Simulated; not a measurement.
## Simulated STM of Ir(111)-(√3×√3)R30°-As, fcc site

What would an STM show on Ir(111)-(√3×√3)R30°-As, fcc site at several biases?

Main program and level: unnamed code; plane-wave DFT, r2SCAN, built-in PAW, in the first sound run; inputs show where later runs differ.

## (1) Starting point

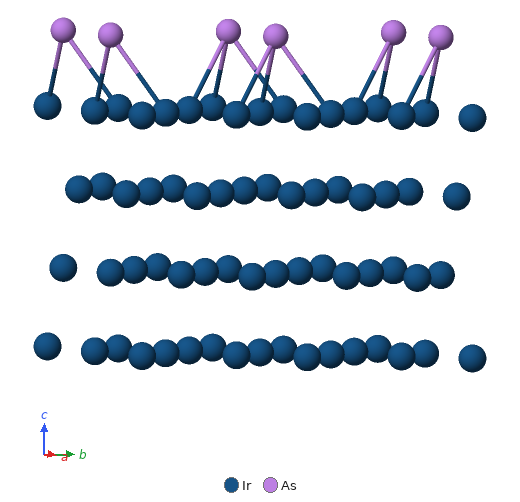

Start, viewed from the side, with the c axis up; iridium blue, arsenic purple. 2×2×1 cells are drawn. Bonds to atoms that aren't drawn are left out. Some periodic images of atoms are drawn too.

The cell holds 13 atoms: 12 Ir and 1 As. Its edges and angles: a = 4.703 Å, b = 4.703 Å, c = 25.789 Å, α = 90.0°, β = 90.0°, γ = 60.0°. Vacuum lies along c.

## (2) Relaxation

The structure is relaxed first, because levels and dipoles at a surface follow the positions of the outer atoms.

input.yaml

```yaml
crystal:
  lattice:
    - [4.7030203061, 0.0, 0.0]
    - [2.3515101531, 4.0729350596, 0.0]
    - [0.0, 0.0, 25.7894857258]
  atoms:
    - { symbol: Ir, position: [0.0, 0.0, 0.3295916828] }
    - { symbol: Ir, position: [0.33333333, 0.33333333, 0.3295916828] }
    - { symbol: Ir, position: [0.66666667, 0.66666667, 0.3295916828] }
    - { symbol: Ir, position: [0.0, 0.66666667, 0.4155579195] }
    - { symbol: Ir, position: [0.33333333, 0.0, 0.4155579195] }
    - { symbol: Ir, position: [0.66666667, 0.33333333, 0.4155579195] }
    - { symbol: Ir, position: [0.0, 0.33333333, 0.5015241562] }
    - { symbol: Ir, position: [0.33333333, 0.66666667, 0.5015241562] }
    - { symbol: Ir, position: [0.66666667, 0.0, 0.5015241562] }
    - { symbol: Ir, position: [0.0, 0.0, 0.5874903929] }
    - { symbol: Ir, position: [0.33333333, 0.33333333, 0.5874903929] }
    - { symbol: Ir, position: [0.66666667, 0.66666667, 0.5874903929] }
    - { symbol: As, position: [0.3333333333, 1.0, 0.6704083172] }
kpoints:
  mp_grid: { grid: [7, 7, 1] }
hamiltonian:
  xc: r2scan
scf:
  occupations: { method: fermi_dirac, width: 0.1 }
  convergence: { dr2_threshold: 1.0e-08 }
efield:
  axis: 3
  dipole_correction: true
  ramp_position: 0.97
  ramp_width: 0.06
relax:
  f_tol: 0.015
  max_steps: 90
  constraints: [{ sites: [0, 1, 2, 3, 4, 5] }]
output:
  write_potential: true
  write_density: true
  volumetric_format: npy
```

Run with:

```bash
> dft run input.yaml --threads 8 --pin off --max-ram 12288MiB --backend cpu --events-out ev --progress --plain --runs-dir out
```

Numbers of over 12 decimals in the logs are rounded to 6 here.

Log:

```text
Engine: dft, aarch64-unknown-linux-gnu
Pseudopotentials: kind: paw
Pseudopotential: Ir, paw, valence charge 17, recommended cutoff 500 eV (meta_gga), Ir.paw
Pseudopotential: As, paw, valence charge 15, recommended cutoff 500 eV (meta_gga), As.paw
Functional definition: r2SCAN
  parameter k0 = 0.174
  parameter k1 = 0.065
  parameter a1 = 4.9479
  exchange = r2scan_x(k0 = k0, k1 = k1, a1 = a1)
  correlation = r2scan_c
Crystal: 13 atoms, lattice volume = 494.000 Å³
Basis set: ecut = 500 eV, 12581 PW (Γ), exchange–correlation on 144×144×768 points (64 copies of the dense FFT grid, shifted against one another)
Bands: 132, of which v1, the nominal top of the filled ones, is band 110 counted from 1 (109 counted from 0)
Symmetry: 6 space group operations
Space group: P31m (ITA 157), of the structure as read, at distance tolerance 7.9e-5 Å
k-points: 8 of 49 (time reversal used)
Non-local potential: Ir, projectors of the file, l = 0: 3, l = 1: 2, l = 2: 2, l = 3: 1
Non-local potential: As, projectors of the file, l = 0: 2, l = 1: 2, l = 2: 3, l = 3: 1
PAW form: soft (Blöchl's): semilocal exchange-correlation on the pseudo side does not see the compensation charge
PAW frozen core: Ir, regenerated for the run's functional (the file was generated under x = pbe(κ = 0.804, μ = 0.219515), c = pbe(β = 0.066725))
PAW frozen core: As, regenerated for the run's functional (the file was generated under x = pbe(κ = 0.804, μ = 0.219515), c = pbe(β = 0.066725))
PAW one-centre angular grid: Ir, 590 points (default); XC on 160 Gauss nodes
PAW one-centre angular grid: As, 590 points (default); XC on 160 Gauss nodes
Initial density: superposition of atomic densities (neutral atoms: chi_scale 0, normalization atom), corrected by the library's trained network
Initial wavefunctions: pseudopotential atomic-orbital guess
Functional: x = r2scan, c = r2scan; τ floored in thin density (d = 2e-4 eV/Å³)
SCF iter   1: F=—  HF=-148244.828113 eV  |F-HF|=—  |Δ(HF+E_count)|=         —  Δρ=1.15e-2  dr2=1.07e1  dr2_τ=4.10e-1  ethr=1.77e-3  p=0.174 e·Å  D=6.37e-2 V/Å  ΔV_dip=-1.64 eV  dr2_dipole=4.47e0  V_vac-E_F(+/−)=3.99/5.64 eV  ⟨swp⟩=7.5  Hψ=4461  notcnv=0  defer=17
efield: sawtooth ramp at fractional position 0.9700 (set: `efield.ramp_position`, or a place that a band, a saddle search or an elastic batch's reference lends), width 0.0600; the density the first Hamiltonian is built on has a dipole p = 0.174 e·Å; the dipole correction subtracts the counter field D = 6.37e-2 V/Å, which shifts the + side's vacuum level by -1.64 eV against the − side's; the planar-averaged density in the ramp window peaks in size at 2.7e-5 e/Å³
preconditioner: auto → LDOS  [metal: Δε(μ)=0.020 eV  Ē_g=6.656 eV  σ=0.100 eV  W_gap=0.05  n_scr=108 (ndim 8)  ℏωp=17.8 eV  f_vac=0.558  D(μ)=12.64/eV (n_scr^D=94)  β→1.0]
SCF iter   2: F=—  HF=-148244.912247 eV  |F-HF|=—  |Δ(HF+E_count)|=   8.41e-2  Δρ=3.63e-3  dr2=2.21e-1  dr2_τ=6.52e-2  ethr=1.77e-3  p=0.066 e·Å  D=2.42e-2 V/Å  ΔV_dip=-0.62 eV  dr2_dipole=1.21e-2  V_vac-E_F(+/−)=4.89/5.52 eV  ⟨swp⟩=2.2  Hψ=1323  notcnv=0  defer=27
SCF iter   3: F=—  HF=-148244.913474 eV  |F-HF|=—  |Δ(HF+E_count)|=   1.23e-3  Δρ=1.36e-3  dr2=3.33e-2  dr2_τ=4.76e-3  ethr=1.01e-4  p=0.091 e·Å  D=3.34e-2 V/Å  ΔV_dip=-0.86 eV  dr2_dipole=1.31e-3  V_vac-E_F(+/−)=4.73/5.59 eV  ⟨swp⟩=2.2  Hψ=1746  notcnv=0  defer=27
SCF iter   4: F=—  HF=-148244.910312 eV  |F-HF|=—  |Δ(HF+E_count)|=   3.16e-3  Δρ=3.65e-4  dr2=1.48e-3  dr2_τ=1.47e-4  ethr=1.52e-5  p=0.084 e·Å  D=3.06e-2 V/Å  ΔV_dip=-0.79 eV  dr2_dipole=1.43e-4  V_vac-E_F(+/−)=4.77/5.56 eV  ⟨swp⟩=2.0  Hψ=1551  notcnv=0  defer=27
SCF iter   5: F=—  HF=-148244.910293 eV  |F-HF|=—  |Δ(HF+E_count)|=   1.81e-5  Δρ=1.47e-4  dr2=2.72e-4  dr2_τ=2.33e-5  ethr=6.76e-7  p=0.083 e·Å  D=3.03e-2 V/Å  ΔV_dip=-0.78 eV  dr2_dipole=5.96e-6  V_vac-E_F(+/−)=4.77/5.55 eV  ⟨swp⟩=3.0  Hψ=2023  notcnv=0  defer=27
SCF iter   6: F=—  HF=-148244.910329 eV  |F-HF|=—  |Δ(HF+E_count)|=   3.55e-5  Δρ=3.83e-5  dr2=1.42e-5  dr2_τ=1.24e-6  ethr=1.24e-7  p=0.082 e·Å  D=3.02e-2 V/Å  ΔV_dip=-0.78 eV  dr2_dipole=7.47e-8  V_vac-E_F(+/−)=4.77/5.55 eV  ⟨swp⟩=2.0  Hψ=1472  notcnv=0  defer=27
SCF iter   7: F=—  HF=-148244.910410 eV  |F-HF|=—  |Δ(HF+E_count)|=   8.07e-5  Δρ=1.48e-5  dr2=1.87e-6  dr2_τ=1.57e-7  ethr=6.49e-9  p=0.082 e·Å  D=3.01e-2 V/Å  ΔV_dip=-0.78 eV  dr2_dipole=1.09e-7  V_vac-E_F(+/−)=4.77/5.55 eV  ⟨swp⟩=2.9  Hψ=2174  notcnv=0  defer=27
SCF iter   8: F=—  HF=-148244.910410 eV  |F-HF|=—  |Δ(HF+E_count)|=   6.53e-7  Δρ=6.11e-6  dr2=3.69e-7  dr2_τ=2.30e-8  ethr=8.54e-10  p=0.082 e·Å  D=3.00e-2 V/Å  ΔV_dip=-0.77 eV  dr2_dipole=6.95e-9  V_vac-E_F(+/−)=4.77/5.54 eV  ⟨swp⟩=2.6  Hψ=1730  notcnv=0  defer=27
SCF iter   9: F=—  HF=-148244.910410 eV  |F-HF|=—  |Δ(HF+E_count)|=   2.20e-7  Δρ=2.30e-6  dr2=4.68e-8  dr2_τ=3.92e-9  ethr=1.69e-10  p=0.082 e·Å  D=3.00e-2 V/Å  ΔV_dip=-0.77 eV  dr2_dipole=3.03e-9  V_vac-E_F(+/−)=4.77/5.54 eV  ⟨swp⟩=2.6  Hψ=1682  notcnv=0  defer=27
SCF iter  10: F=—  HF=-148244.910410 eV  |F-HF|=—  |Δ(HF+E_count)|=   1.46e-8  Δρ=9.39e-7  dr2=1.12e-8  dr2_τ=5.33e-10  ethr=4.57e-12  p=0.082 e·Å  D=3.00e-2 V/Å  ΔV_dip=-0.77 eV  dr2_dipole=6.28e-10  V_vac-E_F(+/−)=4.77/5.54 eV  ⟨swp⟩=10.9  Hψ=7739  notcnv=0
SCF iter  11: F=-148244.910410 eV  HF=-148244.910410 eV  |F-HF|=4.25e-9  |Δ(HF+E_count)|=   3.41e-9  Δρ=3.84e-7  dr2=1.32e-9  dr2_τ=1.01e-10  ethr=4.57e-12  p=0.082 e·Å  D=3.00e-2 V/Å  ΔV_dip=-0.77 eV  dr2_dipole=4.99e-11  V_vac-E_F(+/−)=4.77/5.54 eV  ⟨swp⟩=10.0  Hψ=6806  notcnv=0
SCF 1 converged in 11 iterations: F = -148244.910410 eV  dr2 = 1.32e-9
  greatest PAW one-centre occupation: 1.000 electrons in one spin orbital (limit 2), on the Ir atom at site 0 (counted from 0), in its partial waves of l = 1
relax step   1: F+E_penalty+E_count = -148244.91041049 eV  Δ(F+E_penalty+E_count) = +0.000e0 eV  max|allowed force component| = 3.417e0 eV/Å  Δτ_max = 0.0000 Å  (11 SCF iters, accepted)
Initial density: handed on by an earlier stage of this run
Initial wavefunctions: those handed on with the density
iter 1 solved again at ethr=1.93e-4 eV; its pass at ethr=3.10e-3 eV (dr2=4.22e-1 eV) is discarded
SCF iter   1: F=—  HF=-148244.973945 eV  |F-HF|=—  |Δ(HF+E_count)|=         —  Δρ=5.05e-3  dr2=4.23e-1  dr2_τ=1.06e0  ethr=1.93e-4  p=0.082 e·Å  D=3.00e-2 V/Å  ΔV_dip=-0.77 eV  dr2_dipole=1.32e-1  V_vac-E_F(+/−)=4.79/5.56 eV  ⟨swp⟩=1.1  Hψ=3918  notcnv=0  defer=24
[...]
iter 1 solved again at ethr=3.75e-12 eV; its pass at ethr=3.10e-3 eV (dr2=8.21e-9 eV) is discarded
SCF iter   1: F=—  HF=-148245.484702 eV  |F-HF|=—  |Δ(HF+E_count)|=         —  Δρ=1.61e-6  dr2=8.02e-9  dr2_τ=1.75e-9  ethr=3.75e-12  p=0.064 e·Å  D=2.35e-2 V/Å  ΔV_dip=-0.61 eV  dr2_dipole=1.27e-9  V_vac-E_F(+/−)=4.90/5.51 eV  ⟨swp⟩=2.2  Hψ=3822  notcnv=0
efield: sawtooth ramp at fractional position 0.9700 (kept from the solve that this one continues, or follows in the run), width 0.0600; the density the first Hamiltonian is built on has a dipole p = 0.064 e·Å; the dipole correction subtracts the counter field D = 2.35e-2 V/Å, which shifts the + side's vacuum level by -0.61 eV against the − side's; the planar-averaged density in the ramp window peaks in size at 1.0e-5 e/Å³
preconditioner: auto → LDOS  [metal: Δε(μ)=0.050 eV  Ē_g=6.875 eV  σ=0.100 eV  W_gap=0.12  n_scr=108 (ndim 8)  ℏωp=17.8 eV  f_vac=0.566  D(μ)=12.71/eV (n_scr^D=94)  β→1.0]
iter 2 met the thresholds in force, and the SCF goes on: an eigenvalue changes by 5.28 meV, over its tolerance of 3.16 meV (output.eigenvalues, Limitations)
SCF iter   2: F=-148245.484702 eV  HF=-148245.484702 eV  |F-HF|=2.68e-9  |Δ(HF+E_count)|=   9.58e-9  Δρ=7.82e-7  dr2=6.04e-9  dr2_τ=5.33e-10  ethr=3.66e-12  p=0.064 e·Å  D=2.35e-2 V/Å  ΔV_dip=-0.61 eV  dr2_dipole=1.42e-11  V_vac-E_F(+/−)=4.90/5.51 eV  ⟨swp⟩=10.4  Hψ=7536  notcnv=0
iter 3 met the thresholds in force, and the SCF goes on: an eigenvalue changes by 4.07 meV, over its tolerance of 3.16 meV (output.eigenvalues, Limitations)
SCF iter   3: F=-148245.484702 eV  HF=-148245.484702 eV  |F-HF|=1.11e-9  |Δ(HF+E_count)|=  4.37e-10  Δρ=2.65e-7  dr2=6.16e-10  dr2_τ=4.32e-11  ethr=2.76e-12  p=0.064 e·Å  D=2.35e-2 V/Å  ΔV_dip=-0.61 eV  dr2_dipole=1.26e-11  V_vac-E_F(+/−)=4.90/5.51 eV  ⟨swp⟩=8.0  Hψ=7492  notcnv=0
Mixer restart at iter 3: flushing history
SCF iter   4: F=-148245.484702 eV  HF=-148245.484702 eV  |F-HF|=5.15e-8  |Δ(HF+E_count)|=   2.65e-9  Δρ=7.60e-7  dr2=3.89e-8  dr2_τ=4.42e-10  ethr=1.00e-12  p=0.064 e·Å  D=2.35e-2 V/Å  ΔV_dip=-0.61 eV  dr2_dipole=1.31e-8  V_vac-E_F(+/−)=4.90/5.51 eV  ⟨swp⟩=3.2  Hψ=2267  notcnv=0  κ⁻¹=1.0e0(r=1)
SCF iter   5: F=-148245.484701 eV  HF=-148245.484702 eV  |F-HF|=8.33e-7  |Δ(HF+E_count)|=   5.68e-9  Δρ=2.25e-6  dr2=5.95e-7  dr2_τ=4.32e-9  ethr=1.00e-12  p=0.064 e·Å  D=2.35e-2 V/Å  ΔV_dip=-0.61 eV  dr2_dipole=2.43e-7  V_vac-E_F(+/−)=4.90/5.51 eV  ⟨swp⟩=2.1  Hψ=1464  notcnv=0  κ⁻¹=1.1e-2(r=2)
SCF iter   6: F=-148245.484702 eV  HF=-148245.484702 eV  |F-HF|=9.54e-8  |Δ(HF+E_count)|=   4.25e-9  Δρ=1.38e-6  dr2=9.20e-8  dr2_τ=1.66e-9  ethr=1.00e-12  p=0.064 e·Å  D=2.35e-2 V/Å  ΔV_dip=-0.61 eV  dr2_dipole=5.29e-9  V_vac-E_F(+/−)=4.90/5.51 eV  ⟨swp⟩=2.2  Hψ=1511  notcnv=0  κ⁻¹=1.6e-3(r=3)
SCF iter   7: F=-148245.484702 eV  HF=-148245.484702 eV  |F-HF|=1.89e-9  |Δ(HF+E_count)|=   2.53e-9  Δρ=2.73e-7  dr2=1.76e-9  dr2_τ=6.48e-11  ethr=1.00e-12  p=0.064 e·Å  D=2.35e-2 V/Å  ΔV_dip=-0.61 eV  dr2_dipole=8.76e-12  V_vac-E_F(+/−)=4.90/5.51 eV  ⟨swp⟩=8.6  Hψ=7223  notcnv=0
SCF 6 converged in 7 iterations: F = -148245.484702 eV  dr2 = 1.76e-9
NSCF: frozen V_eff on 8 k-points
the band table was solved once a step of the walk had ended and its energy, with any forces and stress, was formed, with the checks that follow a solve (4449 applications of the Hamiltonian). They found nothing against the state; the energy, forces and stress were not computed again (output.eigenvalues in the input reference)
WARN: The output density's exchange-correlation potential varies sharply where the density is thin. Do not read a vacuum level from v_tot or v_xc, or from such a field of the output density. On a cell that repeats whose density bears no net charge and no dipole along the vacuum's axis use v_es (v_loc + v_h of the components); under efield.dipole_correction with no amplitude use v_es + v_field, which holds any externa [...]
SCF converged after 7 iterations
an eigenvalue changed by more than its tolerance at an iteration that met the thresholds in force, so the SCF went on 2 times, its first undamped step at iteration 3: the last check found none over its tolerance
Free energy (F): -148245.484702 eV
Harris-Foulkes:  -148245.484702 eV  (|F-HF|=1.89e-9)
Internal energy: -148245.070919 eV  (E = F + TS)
E sigma→0 (E₀):  -148245.277811 eV
Entropy (-TS):   -0.413783 eV (-31.829 meV/atom)
Fermi energy:    5.977220 eV
Dipole field:    D = 0.023529 V/Å  (p = 0.064235 e·Å, saw-weighted, corrected)
Work function:   Φ+ = 4.9015 eV   Φ− = 5.5083 eV
Levels:          The Fermi level and band energies are counted from a zero that moves with the ramp; work functions are not
--- Per-component energies (eV) ---
  E_band       = -5448.160538
  E_kinetic    = 7571.624332
  E_local      = -403560.074374  (includes V_loc(G=0)·N_el)
  E_nonlocal   = 220.552898
  E_hartree    = 198397.409194
  E_xc         = -3130.912571
  E_vxc        = -4075.716715  (∫ρ·V_xc dr)
  E_paw        = -112844.319085  (= ΣΔE_a)
  E_vpaw       = -2656.637225  (= ΣTr[D̂ρ^β])
  E_aug_tail   = -0.000156  (compensation charges beyond the density's cutoff)
  E_vtau       = 253.554359  (kinetic-family band-sum trace: ∫τ·v_τ [+ j·A + Jᵃ·Aᵃ] dr)
  E_efield     = 0.000756  (sawtooth field / dipole correction)
  E_vefield    = 3.731608  (∫n·V_field dr)
  E_ewald      = 165105.908217
  E_core_change = -5.260130  (= ΣΔE_core)
  E_smearing   = -0.413783  (= −TS)
  E_closure    = 0.000000  (closes the sum)
  Σ components = -148245.484702   (vs F -148245.484702, Δ=0.00e0)
--- Forces (eV/Å), atoms counted from 1 ---
  atom   1  Ir     0.11735661    -0.00000000     0.46498549
  atom   2  Ir    -0.05867831    -0.10163381     0.46498549
  atom   3  Ir    -0.05867831     0.10163381     0.46498549
  atom   4  Ir     0.00000000    -0.00000000    -0.17037752
  atom   5  Ir     0.00000000     0.00000000    -1.05840253
  atom   6  Ir     0.00000000    -0.00000000    -0.17037752
  atom   7  Ir    -0.00134046     0.00232174     0.00025206
  atom   8  Ir    -0.00134046    -0.00232174     0.00025206
  atom   9  Ir     0.00268091    -0.00000000     0.00025206
  atom  10  Ir     0.00046237    -0.00000000     0.00119617
  atom  11  Ir    -0.00023119    -0.00040043     0.00119617
  atom  12  Ir    -0.00023119     0.00040043     0.00119617
  atom  13  As    -0.00000000     0.00000000    -0.00014384
  max |Σ_I F_I| component: 2.67e-7 eV/Å
--- Band table (eV; the first three rows and the last of 8) ---
  k-point 0: bands = [... 106 lower, 5.1181, 5.3147, 5.9295, 5.9295, 6.1137, 6.1318, 6.1318, 6.4356, ... 18 higher]
  k-point 1: bands = [... 106 lower, 5.0878, 5.2328, 5.4099, 5.8378, 6.0822, 6.1268, 6.4423, 6.5156, ... 18 higher]
  k-point 2: bands = [... 106 lower, 5.2702, 5.5157, 5.6727, 5.8977, 6.2966, 6.3708, 6.5025, 6.7019, ... 18 higher]
  k-point 7: bands = [... 106 lower, 5.5416, 5.6221, 5.8416, 5.9530, 6.1037, 6.1444, 6.1825, 6.3828, ... 18 higher]
--- Relaxed structure (5 steps of the walk, 4 accepted, 0 SCFs on fresh bases) ---
  F+E_penalty+E_count = -148245.48470224 eV   max|allowed force component| = 2.686e-3 eV/Å
  atoms:
    - { symbol: Ir, position: [1.6666666309170168e-9, 0.0, 0.329592] }
    - { symbol: Ir, position: [0.333333, 0.333333, 0.329592] }
    - { symbol: Ir, position: [0.666667, 0.666667, 0.329592] }
    - { symbol: Ir, position: [-5.551115123125783e-17, 0.666667, 0.415558] }
    - { symbol: Ir, position: [0.333333, 0, 0.415558] }
    - { symbol: Ir, position: [0.666667, 0.333333, 0.415558] }
    - { symbol: Ir, position: [0.00397946, 0.329354, 0.500574] }
    - { symbol: Ir, position: [0.333333, 0.670646, 0.500574] }
    - { symbol: Ir, position: [0.662687, -2.1660895721152459e-19, 0.500574] }
    - { symbol: Ir, position: [0.000424776, 0, 0.587030] }
    - { symbol: Ir, position: [0.333333, 0.332909, 0.587030] }
    - { symbol: Ir, position: [0.666242, 0.667091, 0.587030] }
    - { symbol: As, position: [0.333333, 1.0, 0.658833] }
```

It took 96 s on 8 threads of Arm Neoverse V2, shared host; peak memory 4 GiB.

The steps of the relaxation:

```csv
step,energy less that of the first step (eV),largest force component (eV/Å)
1,0.0000,3.4174
2,-0.5235,0.8568
3,-0.5160,0.3415
4,-0.5740,0.0759
5,-0.5743,0.0027
```

Relaxation step 3 was tried and not accepted.

The run keeps the 6 symmetry operations that it works with, so distortions that break them were not tested.

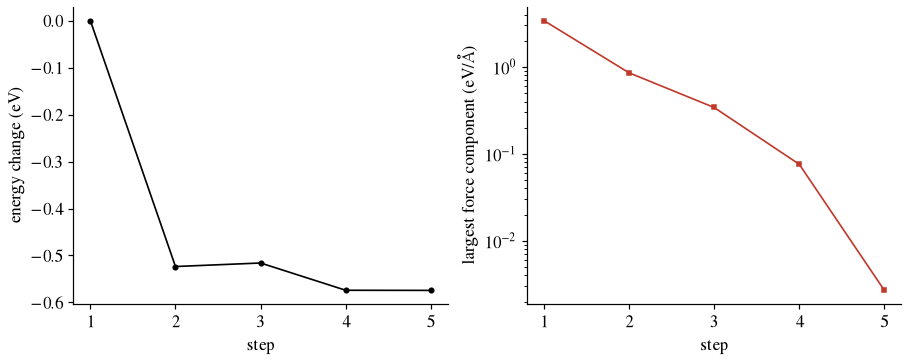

Energy and largest force along the relaxation.

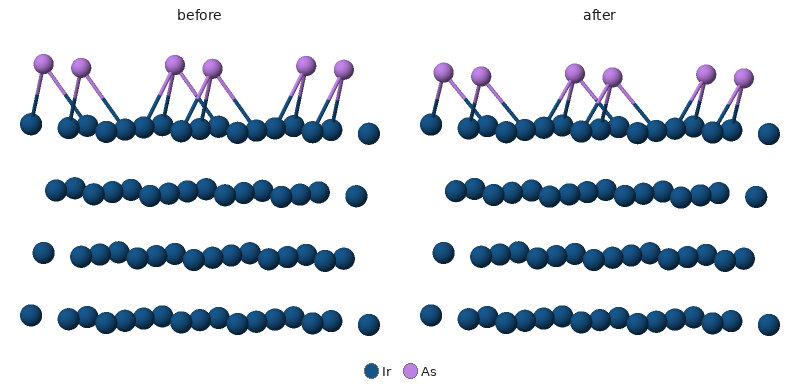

The structure before and after the relaxation, drawn at the same scale. Bonds to atoms that aren't drawn are left out.

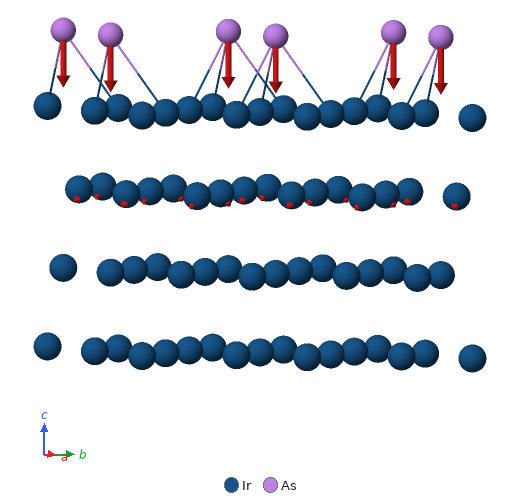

Displacements in the relaxation, exaggerated; the longest in the cell stands for 0.30 Å. Bonds to atoms that aren't drawn are left out. 2×2×1 cells are drawn. Some periodic images of atoms are drawn too.

The atoms that moved most (Å):

```csv
atom,dx,dy,dz,length
As13,0.000,0.000,-0.299,0.299
Ir9,-0.019,0.000,-0.025,0.031
Ir7,0.009,-0.016,-0.025,0.031
Ir8,0.009,0.016,-0.025,0.031
Ir12,-0.001,0.002,-0.012,0.012
Ir10,0.002,0.000,-0.012,0.012
Ir11,-0.001,-0.002,-0.012,0.012
```

Numbers from this step:

```yaml
energy_at_zero_smearing: -148245.2778 eV
work_function_upper_face: 4.902 eV
work_function_lower_face: 5.508 eV
dipole_along_the_normal: 0.06424 e·Å
step_between_the_vacuum_levels: -0.6068 eV
```

The relaxation took 5 steps and lowered the energy by 0.57 eV; the largest force on the free atoms ends at 0.0027 eV/Å.

The work function of the upper face is 4.90 eV.

(Continued in part 2 of 3.)

[Logs are printed without paths, hosts, clocks, repeated set-up lines and the standing remarks that a program may print on its own settings, such as how far it seeks lower states.]

[Hosts, paths, dates, database ids (printed as entryN), source tags and the programs' standing remarks are cut or masked in the printed files.]
